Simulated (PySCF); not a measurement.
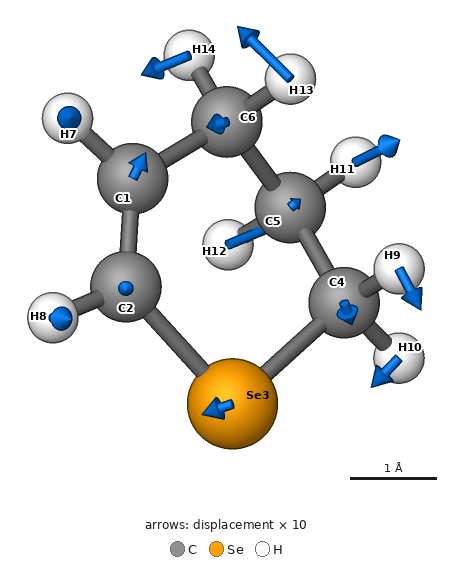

This is a relaxation of C₅H₈Se. The starting structure is drawn; blue arrows show the displacements, magnified 10 times. The two geometries are superimposed by the best rigid fit.

The picture is a ball-and-stick view, seen at a tilt.

The start comes from GFN2-xTB. Its atoms were then displaced at random by about 0.01 Å.

Level of theory: PBE0-D3(BJ)/def2-SVP geometry optimisation, gas phase (PySCF 2.14.0, density-fitted response routines). 

Atoms of which element are displaced furthest, and by how much?

Answer. Hydrogen: up to 0.096 Å, against 0.041 Å for selenium.

What did the optimiser do to the structure, and how much energy did it gain?

Answer. The largest moves after the best rigid fit, 0.096 Å, are those of H12 and H13. By element the largest moves are H 0.096 Å, Se 0.041 Å, C 0.035 Å. Some distances before and after: C1–C2 1.299 → 1.339 Å, C1–C6 1.533 → 1.499 Å, C4–H10 1.127 → 1.099 Å, Se3–C4 1.927 → 1.954 Å. Bond angles that change, for instance: C6–C1–H7 113.2° → 116.5°, C2–C1–H7 120.4° → 117.1°, C1–C6–C5 112.6° → 114.8°. Over 8 geometry steps the energy falls by 0.126 eV.

Run time: the PBE0-D3(BJ)/def2-SVP geometry optimisation behind this (14 atoms in its input) took 2.9 min of wall time on one thread of AMD EPYC, with a peak memory of 0.58 GiB. The host was shared with other jobs.
